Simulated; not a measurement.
**Molecular dynamics, with input and output: Si$_{2}$H$_{5}$Cl (part 1 of 5)**

Si$_{2}$H$_{5}$Cl, computed with RKS B3LYP-D4/cc-pVDZ.

It belongs to a series of runs on one base structure; here: dynamics from the start.

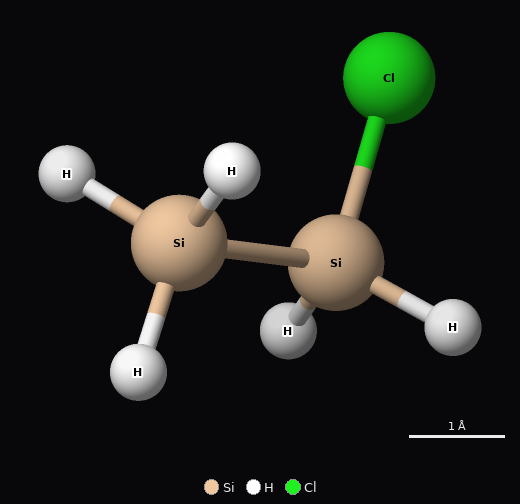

Fig. 1: The structure as given in the input (ball-and-stick view, seen at a tilt).

**Input**
```yaml
crystal:
  periodic: [false, false, false]
  atoms:
    - { symbol: Si, position_ang: [0.026608, -0.007459, -0.057414] }
    - { symbol: Si, position_ang: [0.000515, 0.005908, 2.297294] }
    - { symbol: H, position_ang: [-1.402705, -0.175081, 2.779981] }
    - { symbol: H, position_ang: [0.851772, -1.111266, 2.817289] }
    - { symbol: H, position_ang: [0.538278, 1.309764, 2.792832] }
    - { symbol: H, position_ang: [1.39637, 0.213957, -0.611811] }
    - { symbol: Cl, position_ang: [-1.190503, 1.581543, -0.732636] }
    - { symbol: H, position_ang: [-0.534434, -1.270665, -0.625034] }
basis:
  gaussian: { orbitals: cc-pVDZ }
hamiltonian:
  xc: b3lyp
  dispersion: d4
md:
  timestep: 0.5
  n_steps: 300
  ensemble: nve
  temperature: 2000.0
  initial_velocities: maxwell_boltzmann
  seed: 179301
```

Run on 1 thread of Arm Neoverse V1, 24 GiB of memory available, shared host.

Run as:
```bash
dft run input.yaml --threads 1 --pin off --max-ram 2048MiB --backend cpu --events-out ev --progress --plain --runs-dir out
```

**Output**
```
Engine: dft, aarch64-unknown-linux-gnu
Functional definition: B3LYP
  parameter a0 = 0.2
  parameter ax = 0.72
  parameter ac = 0.81
  exchange = (1 - a0 - ax)*slater_x + ax*b88_x + a0*exact_x
  correlation = (1 - ac)*vwn_rpa_c + ac*lyp_c
883 factors; integrals over basis functions are off by at most 3.8e-4 eV
mean field evaluation 1: about -28361.3603 eV, gradient 1.2e1 eV
mean field evaluation 2: about -28361.6926 eV, gradient 8.2e0 eV
mean field evaluation 4: about -28361.8801 eV, gradient 4.1e-1 eV
mean field evaluation 8: about -28361.8797 eV, gradient 3.9e-3 eV
mean field -28361.87965439 eV, -1042.2798529265 hartree, gradient 2.3e-5 eV, S^2 0.000000; 0 other end points of the search recorded, 0 dependent functions left out
the calculation of the forces begins
reference -28361.87992764 eV, -1042.2798629681 hartree; 25, 25 occupied and 54, 54 virtual orbitals, 883 factors
md step     0: t =     0.00 fs  T =  2000.0 K  F+E_penalty+E_count = -28362.16628608 eV  E_kin = 1.551120 eV  conserved = -28360.61516609 eV  (22 SCF iters)
these checks for a lower state are left out or cut short: starts, cluster_reference, orbital_swaps, neighbouring_geometries, increment
883 factors; integrals over basis functions are off by at most 3.7e-4 eV
mean field evaluation 16: about -28361.8655 eV, gradient 1.9e-2 eV
mean field -28361.86548898 eV, -1042.2793323573 hartree, gradient 1.7e-5 eV, S^2 0.000000; 0 other end points of the search recorded, 0 dependent functions left out
the calculation of the forces begins
reference -28361.86576241 eV, -1042.2793424055 hartree; 25, 25 occupied and 54, 54 virtual orbitals, 883 factors
md step     1: t =     0.50 fs  T =  1982.3 K  F+E_penalty+E_count = -28362.15235392 eV  E_kin = 1.537364 eV  conserved = -28360.61498979 eV  (22 SCF iters, 3 dispersion substeps)
[... from here on the SCF iterations and repeated set-up lines of each step are left out, up to the last step ...]
md step     2: t =     1.00 fs  T =  1931.5 K  F+E_penalty+E_count = -28362.11268387 eV  E_kin = 1.498022 eV  conserved = -28360.61466231 eV  (21 SCF iters, 3 dispersion substeps)
md step     3: t =     1.50 fs  T =  1854.1 K  F+E_penalty+E_count = -28362.05225947 eV  E_kin = 1.438002 eV  conserved = -28360.61425703 eV  (21 SCF iters, 3 dispersion substeps)
md step     4: t =     2.00 fs  T =  1758.2 K  F+E_penalty+E_count = -28361.97741384 eV  E_kin = 1.363577 eV  conserved = -28360.61383726 eV  (22 SCF iters, 3 dispersion substeps)
md step     5: t =     2.50 fs  T =  1652.2 K  F+E_penalty+E_count = -28361.89481667 eV  E_kin = 1.281367 eV  conserved = -28360.61345008 eV  (23 SCF iters, 3 dispersion substeps)
md step     6: t =     3.00 fs  T =  1544.1 K  F+E_penalty+E_count = -28361.81069898 eV  E_kin = 1.197573 eV  conserved = -28360.61312563 eV  (23 SCF iters, 3 dispersion substeps)
md step     7: t =     3.50 fs  T =  1440.8 K  F+E_penalty+E_count = -28361.73033666 eV  E_kin = 1.117457 eV  conserved = -28360.61287964 eV  (24 SCF iters, 3 dispersion substeps)
md step     8: t =     4.00 fs  T =  1347.5 K  F+E_penalty+E_count = -28361.65776650 eV  E_kin = 1.045048 eV  conserved = -28360.61271877 eV  (24 SCF iters, 3 dispersion substeps)
md step     9: t =     4.50 fs  T =  1267.5 K  F+E_penalty+E_count = -28361.59567424 eV  E_kin = 0.983032 eV  conserved = -28360.61264253 eV  (24 SCF iters, 3 dispersion substeps)
md step    10: t =     5.00 fs  T =  1202.7 K  F+E_penalty+E_count = -28361.54539370 eV  E_kin = 0.932745 eV  conserved = -28360.61264860 eV  (24 SCF iters, 3 dispersion substeps)
md step    11: t =     5.50 fs  T =  1153.0 K  F+E_penalty+E_count = -28361.50694782 eV  E_kin = 0.894215 eV  conserved = -28360.61273324 eV  (24 SCF iters, 3 dispersion substeps)
md step    12: t =     6.00 fs  T =  1116.9 K  F+E_penalty+E_count = -28361.47910382 eV  E_kin = 0.866211 eV  conserved = -28360.61289236 eV  (24 SCF iters, 3 dispersion substeps)
md step    13: t =     6.50 fs  T =  1091.2 K  F+E_penalty+E_count = -28361.45944257 eV  E_kin = 0.846324 eV  conserved = -28360.61311851 eV  (22 SCF iters, 3 dispersion substeps)
md step    14: t =     7.00 fs  T =  1071.6 K  F+E_penalty+E_count = -28361.44448738 eV  E_kin = 0.831090 eV  conserved = -28360.61339748 eV  (21 SCF iters, 3 dispersion substeps)
md step    15: t =     7.50 fs  T =  1052.5 K  F+E_penalty+E_count = -28361.42995729 eV  E_kin = 0.816254 eV  conserved = -28360.61370334 eV  (22 SCF iters, 3 dispersion substeps)
md step    16: t =     8.00 fs  T =  1027.9 K  F+E_penalty+E_count = -28361.41121563 eV  E_kin = 0.797222 eV  conserved = -28360.61399399 eV  (22 SCF iters, 3 dispersion substeps)
md step    17: t =     8.50 fs  T =   992.5 K  F+E_penalty+E_count = -28361.38396423 eV  E_kin = 0.769753 eV  conserved = -28360.61421113 eV  (22 SCF iters, 3 dispersion substeps)
md step    18: t =     9.00 fs  T =   942.4 K  F+E_penalty+E_count = -28361.34517354 eV  E_kin = 0.730887 eV  conserved = -28360.61428626 eV  (22 SCF iters, 3 dispersion substeps)
md step    19: t =     9.50 fs  T =   876.8 K  F+E_penalty+E_count = -28361.29413818 eV  E_kin = 0.679982 eV  conserved = -28360.61415624 eV  (22 SCF iters, 3 dispersion substeps)
md step    20: t =    10.00 fs  T =   798.9 K  F+E_penalty+E_count = -28361.23340324 eV  E_kin = 0.619614 eV  conserved = -28360.61378939 eV  (23 SCF iters, 3 dispersion substeps)
md step    21: t =    10.50 fs  T =   716.8 K  F+E_penalty+E_count = -28361.16916482 eV  E_kin = 0.555949 eV  conserved = -28360.61321588 eV  (22 SCF iters, 3 dispersion substeps)
md step    22: t =    11.00 fs  T =   642.3 K  F+E_penalty+E_count = -28361.11071276 eV  E_kin = 0.498168 eV  conserved = -28360.61254471 eV  (22 SCF iters, 3 dispersion substeps)
md step    23: t =    11.50 fs  T =   588.9 K  F+E_penalty+E_count = -28361.06869118 eV  E_kin = 0.456743 eV  conserved = -28360.61194860 eV  (21 SCF iters, 3 dispersion substeps)
md step    24: t =    12.00 fs  T =   568.4 K  F+E_penalty+E_count = -28361.05243157 eV  E_kin = 0.440821 eV  conserved = -28360.61161073 eV  (21 SCF iters, 3 dispersion substeps)
md step    25: t =    12.50 fs  T =   587.3 K  F+E_penalty+E_count = -28361.06717393 eV  E_kin = 0.455524 eV  conserved = -28360.61164962 eV  (21 SCF iters, 3 dispersion substeps)
md step    26: t =    13.00 fs  T =   645.0 K  F+E_penalty+E_count = -28361.11227662 eV  E_kin = 0.500210 eV  conserved = -28360.61206704 eV  (21 SCF iters, 3 dispersion substeps)
md step    27: t =    13.50 fs  T =   733.0 K  F+E_penalty+E_count = -28361.18119520 eV  E_kin = 0.568448 eV  conserved = -28360.61274694 eV  (21 SCF iters, 3 dispersion substeps)
md step    28: t =    14.00 fs  T =   837.7 K  F+E_penalty+E_count = -28361.26322997 eV  E_kin = 0.649720 eV  conserved = -28360.61350967 eV  (22 SCF iters, 3 dispersion substeps)
md step    29: t =    14.50 fs  T =   943.9 K  F+E_penalty+E_count = -28361.34626202 eV  E_kin = 0.732078 eV  conserved = -28360.61418376 eV  (22 SCF iters, 3 dispersion substeps)
md step    30: t =    15.00 fs  T =  1037.7 K  F+E_penalty+E_count = -28361.41942637 eV  E_kin = 0.804773 eV  conserved = -28360.61465375 eV  (22 SCF iters, 3 dispersion substeps)
md step    31: t =    15.50 fs  T =  1109.0 K  F+E_penalty+E_count = -28361.47496069 eV  E_kin = 0.860085 eV  conserved = -28360.61487609 eV  (22 SCF iters, 3 dispersion substeps)
md step    32: t =    16.00 fs  T =  1152.9 K  F+E_penalty+E_count = -28361.50897007 eV  E_kin = 0.894104 eV  conserved = -28360.61486566 eV  (22 SCF iters, 3 dispersion substeps)
md step    33: t =    16.50 fs  T =  1169.0 K  F+E_penalty+E_count = -28361.52127267 eV  E_kin = 0.906599 eV  conserved = -28360.61467318 eV  (22 SCF iters, 3 dispersion substeps)
md step    34: t =    17.00 fs  T =  1160.8 K  F+E_penalty+E_count = -28361.51465928 eV  E_kin = 0.900297 eV  conserved = -28360.61436219 eV  (22 SCF iters, 3 dispersion substeps)
md step    35: t =    17.50 fs  T =  1134.5 K  F+E_penalty+E_count = -28361.49389550 eV  E_kin = 0.879898 eV  conserved = -28360.61399769 eV  (22 SCF iters, 3 dispersion substeps)
md step    36: t =    18.00 fs  T =  1097.3 K  F+E_penalty+E_count = -28361.46469327 eV  E_kin = 0.851059 eV  conserved = -28360.61363428 eV  (24 SCF iters, 3 dispersion substeps)
md step    37: t =    18.50 fs  T =  1056.7 K  F+E_penalty+E_count = -28361.43281890 eV  E_kin = 0.819507 eV  conserved = -28360.61331190 eV  (24 SCF iters, 3 dispersion substeps)
md step    38: t =    19.00 fs  T =  1019.1 K  F+E_penalty+E_count = -28361.40342010 eV  E_kin = 0.790365 eV  conserved = -28360.61305540 eV  (24 SCF iters, 3 dispersion substeps)
md step    39: t =    19.50 fs  T =   989.9 K  F+E_penalty+E_count = -28361.38059371 eV  E_kin = 0.767716 eV  conserved = -28360.61287782 eV  (24 SCF iters, 3 dispersion substeps)
md step    40: t =    20.00 fs  T =   972.7 K  F+E_penalty+E_count = -28361.36716497 eV  E_kin = 0.754382 eV  conserved = -28360.61278345 eV  (24 SCF iters, 3 dispersion substeps)
md step    41: t =    20.50 fs  T =   969.4 K  F+E_penalty+E_count = -28361.36462170 eV  E_kin = 0.751850 eV  conserved = -28360.61277142 eV  (24 SCF iters, 3 dispersion substeps)
md step    42: t =    21.00 fs  T =   980.3 K  F+E_penalty+E_count = -28361.37313373 eV  E_kin = 0.760294 eV  conserved = -28360.61283977 eV  (24 SCF iters, 3 dispersion substeps)
md step    43: t =    21.50 fs  T =  1003.9 K  F+E_penalty+E_count = -28361.39159781 eV  E_kin = 0.778611 eV  conserved = -28360.61298697 eV  (24 SCF iters, 3 dispersion substeps)
md step    44: t =    22.00 fs  T =  1037.3 K  F+E_penalty+E_count = -28361.41768630 eV  E_kin = 0.804478 eV  conserved = -28360.61320806 eV  (24 SCF iters, 3 dispersion substeps)
md step    45: t =    22.50 fs  T =  1075.9 K  F+E_penalty+E_count = -28361.44793302 eV  E_kin = 0.834440 eV  conserved = -28360.61349324 eV  (22 SCF iters, 3 dispersion substeps)
md step    46: t =    23.00 fs  T =  1114.1 K  F+E_penalty+E_count = -28361.47790964 eV  E_kin = 0.864088 eV  conserved = -28360.61382158 eV  (23 SCF iters, 3 dispersion substeps)
md step    47: t =    23.50 fs  T =  1145.5 K  F+E_penalty+E_count = -28361.50257686 eV  E_kin = 0.888420 eV  conserved = -28360.61415724 eV  (22 SCF iters, 3 dispersion substeps)
md step    48: t =    24.00 fs  T =  1163.6 K  F+E_penalty+E_count = -28361.51687361 eV  E_kin = 0.902427 eV  conserved = -28360.61444639 eV  (22 SCF iters, 3 dispersion substeps)
md step    49: t =    24.50 fs  T =  1163.0 K  F+E_penalty+E_count = -28361.51656643 eV  E_kin = 0.901944 eV  conserved = -28360.61462276 eV  (22 SCF iters, 3 dispersion substeps)
md step    50: t =    25.00 fs  T =  1140.7 K  F+E_penalty+E_count = -28361.49927705 eV  E_kin = 0.884657 eV  conserved = -28360.61461972 eV  (22 SCF iters, 3 dispersion substeps)
md step    51: t =    25.50 fs  T =  1097.4 K  F+E_penalty+E_count = -28361.46547720 eV  E_kin = 0.851084 eV  conserved = -28360.61439340 eV  (22 SCF iters, 3 dispersion substeps)
md step    52: t =    26.00 fs  T =  1038.1 K  F+E_penalty+E_count = -28361.41909180 eV  E_kin = 0.805140 eV  conserved = -28360.61395154 eV  (23 SCF iters, 3 dispersion substeps)
md step    53: t =    26.50 fs  T =   972.1 K  F+E_penalty+E_count = -28361.36728952 eV  E_kin = 0.753914 eV  conserved = -28360.61337544 eV  (22 SCF iters, 3 dispersion substeps)
md step    54: t =    27.00 fs  T =   910.8 K  F+E_penalty+E_count = -28361.31917983 eV  E_kin = 0.706368 eV  conserved = -28360.61281154 eV  (23 SCF iters, 3 dispersion substeps)
md step    55: t =    27.50 fs  T =   865.4 K  F+E_penalty+E_count = -28361.28355954 eV  E_kin = 0.671133 eV  conserved = -28360.61242630 eV  (22 SCF iters, 3 dispersion substeps)
md step    56: t =    28.00 fs  T =   843.3 K  F+E_penalty+E_count = -28361.26639709 eV  E_kin = 0.654060 eV  conserved = -28360.61233757 eV  (22 SCF iters, 3 dispersion substeps)
md step    57: t =    28.50 fs  T =   846.5 K  F+E_penalty+E_count = -28361.26907215 eV  E_kin = 0.656513 eV  conserved = -28360.61255940 eV  (22 SCF iters, 3 dispersion substeps)
md step    58: t =    29.00 fs  T =   870.6 K  F+E_penalty+E_count = -28361.28816488 eV  E_kin = 0.675167 eV  conserved = -28360.61299750 eV  (23 SCF iters, 3 dispersion substeps)
md step    59: t =    29.50 fs  T =   906.9 K  F+E_penalty+E_count = -28361.31684987 eV  E_kin = 0.703349 eV  conserved = -28360.61350053 eV  (23 SCF iters, 3 dispersion substeps)
md step    60: t =    30.00 fs  T =   945.4 K  F+E_penalty+E_count = -28361.34716497 eV  E_kin = 0.733236 eV  conserved = -28360.61392910 eV  (23 SCF iters, 3 dispersion substeps)
md step    61: t =    30.50 fs  T =   977.3 K  F+E_penalty+E_count = -28361.37214682 eV  E_kin = 0.757945 eV  conserved = -28360.61420142 eV  (23 SCF iters, 3 dispersion substeps)
md step    62: t =    31.00 fs  T =   996.5 K  F+E_penalty+E_count = -28361.38714084 eV  E_kin = 0.772842 eV  conserved = -28360.61429906 eV  (23 SCF iters, 3 dispersion substeps)
md step    63: t =    31.50 fs  T =  1000.5 K  F+E_penalty+E_count = -28361.39016701 eV  E_kin = 0.775921 eV  conserved = -28360.61424615 eV  (23 SCF iters, 3 dispersion substeps)
md step    64: t =    32.00 fs  T =   989.7 K  F+E_penalty+E_count = -28361.38162649 eV  E_kin = 0.767543 eV  conserved = -28360.61408301 eV  (23 SCF iters, 3 dispersion substeps)
md step    65: t =    32.50 fs  T =   966.9 K  F+E_penalty+E_count = -28361.36372203 eV  E_kin = 0.749872 eV  conserved = -28360.61384991 eV  (22 SCF iters, 3 dispersion substeps)
md step    66: t =    33.00 fs  T =   936.4 K  F+E_penalty+E_count = -28361.33983693 eV  E_kin = 0.726254 eV  conserved = -28360.61358309 eV  (23 SCF iters, 3 dispersion substeps)
md step    67: t =    33.50 fs  T =   903.4 K  F+E_penalty+E_count = -28361.31396260 eV  E_kin = 0.700649 eV  conserved = -28360.61331341 eV  (23 SCF iters, 3 dispersion substeps)
md step    68: t =    34.00 fs  T =   873.1 K  F+E_penalty+E_count = -28361.29019621 eV  E_kin = 0.677129 eV  conserved = -28360.61306688 eV  (24 SCF iters, 3 dispersion substeps)
md step    69: t =    34.50 fs  T =   850.3 K  F+E_penalty+E_count = -28361.27231307 eV  E_kin = 0.659450 eV  conserved = -28360.61286314 eV  (24 SCF iters, 3 dispersion substeps)
md step    70: t =    35.00 fs  T =   839.0 K  F+E_penalty+E_count = -28361.26343338 eV  E_kin = 0.650717 eV  conserved = -28360.61271684 eV  (24 SCF iters, 3 dispersion substeps)
md step    71: t =    35.50 fs  T =   842.2 K  F+E_penalty+E_count = -28361.26578630 eV  E_kin = 0.653149 eV  conserved = -28360.61263736 eV  (24 SCF iters, 3 dispersion substeps)
md step    72: t =    36.00 fs  T =   861.2 K  F+E_penalty+E_count = -28361.28056264 eV  E_kin = 0.667933 eV  conserved = -28360.61263009 eV  (24 SCF iters, 3 dispersion substeps)
md step    73: t =    36.50 fs  T =   896.3 K  F+E_penalty+E_count = -28361.30782853 eV  E_kin = 0.695130 eV  conserved = -28360.61269870 eV  (24 SCF iters, 3 dispersion substeps)
md step    74: t =    37.00 fs  T =   945.9 K  F+E_penalty+E_count = -28361.34647165 eV  E_kin = 0.733627 eV  conserved = -28360.61284480 eV  (23 SCF iters, 3 dispersion substeps)
md step    75: t =    37.50 fs  T =  1007.2 K  F+E_penalty+E_count = -28361.39417927 eV  E_kin = 0.781112 eV  conserved = -28360.61306702 eV  (24 SCF iters, 3 dispersion substeps)
md step    76: t =    38.00 fs  T =  1075.5 K  F+E_penalty+E_count = -28361.44747232 eV  E_kin = 0.834116 eV  conserved = -28360.61335648 eV  (24 SCF iters, 3 dispersion substeps)
md step    77: t =    38.50 fs  T =  1145.2 K  F+E_penalty+E_count = -28361.50185567 eV  E_kin = 0.888162 eV  conserved = -28360.61369392 eV  (25 SCF iters, 3 dispersion substeps)
md step    78: t =    39.00 fs  T =  1209.6 K  F+E_penalty+E_count = -28361.55214921 eV  E_kin = 0.938105 eV  conserved = -28360.61404398 eV  (24 SCF iters, 3 dispersion substeps)
md step    79: t =    39.50 fs  T =  1261.9 K  F+E_penalty+E_count = -28361.59306780 eV  E_kin = 0.978715 eV  conserved = -28360.61435329 eV  (25 SCF iters, 3 dispersion substeps)
md step    80: t =    40.00 fs  T =  1296.5 K  F+E_penalty+E_count = -28361.62007108 eV  E_kin = 1.005518 eV  conserved = -28360.61455349 eV  (22 SCF iters, 3 dispersion substeps)
md step    81: t =    40.50 fs  T =  1309.8 K  F+E_penalty+E_count = -28361.63041660 eV  E_kin = 1.015842 eV  conserved = -28360.61457463 eV  (23 SCF iters, 3 dispersion substeps)
md step    82: t =    41.00 fs  T =  1302.1 K  F+E_penalty+E_count = -28361.62420356 eV  E_kin = 1.009835 eV  conserved = -28360.61436832 eV  (23 SCF iters, 3 dispersion substeps)
md step    83: t =    41.50 fs  T =  1277.9 K  F+E_penalty+E_count = -28361.60503756 eV  E_kin = 0.991097 eV  conserved = -28360.61394086 eV  (22 SCF iters, 3 dispersion substeps)
md step    84: t =    42.00 fs  T =  1246.2 K  F+E_penalty+E_count = -28361.57984616 eV  E_kin = 0.966471 eV  conserved = -28360.61337515 eV  (22 SCF iters, 3 dispersion substeps)
md step    85: t =    42.50 fs  T =  1218.1 K  F+E_penalty+E_count = -28361.55752168 eV  E_kin = 0.944693 eV  conserved = -28360.61282901 eV  (22 SCF iters, 3 dispersion substeps)
md step    86: t =    43.00 fs  T =  1204.3 K  F+E_penalty+E_count = -28361.54649040 eV  E_kin = 0.934004 eV  conserved = -28360.61248593 eV  (23 SCF iters, 3 dispersion substeps)
md step    87: t =    43.50 fs  T =  1211.3 K  F+E_penalty+E_count = -28361.55194664 eV  E_kin = 0.939470 eV  conserved = -28360.61247668 eV  (23 SCF iters, 3 dispersion substeps)
md step    88: t =    44.00 fs  T =  1239.2 K  F+E_penalty+E_count = -28361.57390433 eV  E_kin = 0.961091 eV  conserved = -28360.61281335 eV  (22 SCF iters, 3 dispersion substeps)
md step    89: t =    44.50 fs  T =  1281.2 K  F+E_penalty+E_count = -28361.60702330 eV  E_kin = 0.993642 eV  conserved = -28360.61338161 eV  (22 SCF iters, 3 dispersion substeps)
md step    90: t =    45.00 fs  T =  1325.9 K  F+E_penalty+E_count = -28361.64233327 eV  E_kin = 1.028338 eV  conserved = -28360.61399539 eV  (23 SCF iters, 3 dispersion substeps)
md step    91: t =    45.50 fs  T =  1361.0 K  F+E_penalty+E_count = -28361.67004860 eV  E_kin = 1.055569 eV  conserved = -28360.61448000 eV  (21 SCF iters, 3 dispersion substeps)
md step    92: t =    46.00 fs  T =  1376.4 K  F+E_penalty+E_count = -28361.68225246 eV  E_kin = 1.067518 eV  conserved = -28360.61473437 eV  (23 SCF iters, 3 dispersion substeps)
md step    93: t =    46.50 fs  T =  1366.5 K  F+E_penalty+E_count = -28361.67452144 eV  E_kin = 1.059777 eV  conserved = -28360.61474439 eV  (23 SCF iters, 3 dispersion substeps)
md step    94: t =    47.00 fs  T =  1330.2 K  F+E_penalty+E_count = -28361.64624514 eV  E_kin = 1.031686 eV  conserved = -28360.61455919 eV  (23 SCF iters, 3 dispersion substeps)
md step    95: t =    47.50 fs  T =  1271.0 K  F+E_penalty+E_count = -28361.59996312 eV  E_kin = 0.985710 eV  conserved = -28360.61425296 eV  (23 SCF iters, 3 dispersion substeps)
md step    96: t =    48.00 fs  T =  1194.4 K  F+E_penalty+E_count = -28361.54026009 eV  E_kin = 0.926364 eV  conserved = -28360.61389605 eV  (23 SCF iters, 3 dispersion substeps)
md step    97: t =    48.50 fs  T =  1107.7 K  F+E_penalty+E_count = -28361.47266023 eV  E_kin = 0.859118 eV  conserved = -28360.61354244 eV  (23 SCF iters, 3 dispersion substeps)
md step    98: t =    49.00 fs  T =  1018.0 K  F+E_penalty+E_count = -28361.40274742 eV  E_kin = 0.789521 eV  conserved = -28360.61322606 eV  (23 SCF iters, 3 dispersion substeps)
md step    99: t =    49.50 fs  T =   931.7 K  F+E_penalty+E_count = -28361.33557517 eV  E_kin = 0.722610 eV  conserved = -28360.61296482 eV  (21 SCF iters, 3 dispersion substeps)
md step   100: t =    50.00 fs  T =   854.3 K  F+E_penalty+E_count = -28361.27533195 eV  E_kin = 0.662567 eV  conserved = -28360.61276518 eV  (24 SCF iters, 3 dispersion substeps)
md step   101: t =    50.50 fs  T =   789.8 K  F+E_penalty+E_count = -28361.22519950 eV  E_kin = 0.612572 eV  conserved = -28360.61262787 eV  (24 SCF iters, 3 dispersion substeps)
md step   102: t =    51.00 fs  T =   741.1 K  F+E_penalty+E_count = -28361.18732929 eV  E_kin = 0.574776 eV  conserved = -28360.61255322 eV  (23 SCF iters, 3 dispersion substeps)
md step   103: t =    51.50 fs  T =   709.6 K  F+E_penalty+E_count = -28361.16286036 eV  E_kin = 0.550319 eV  conserved = -28360.61254132 eV  (24 SCF iters, 3 dispersion substeps)
md step   104: t =    52.00 fs  T =   695.4 K  F+E_penalty+E_count = -28361.15193167 eV  E_kin = 0.539336 eV  conserved = -28360.61259535 eV  (24 SCF iters, 3 dispersion substeps)
md step   105: t =    52.50 fs  T =   697.5 K  F+E_penalty+E_count = -28361.15365661 eV  E_kin = 0.540939 eV  conserved = -28360.61271739 eV  (24 SCF iters, 3 dispersion substeps)
```

Timing: the B3LYP-D4/cc-pVDZ dynamics run behind this (8 atoms in its input) needed 16 min of wall time on one thread of Arm Neoverse V1. The machine was shared with other jobs. The program was a development build.
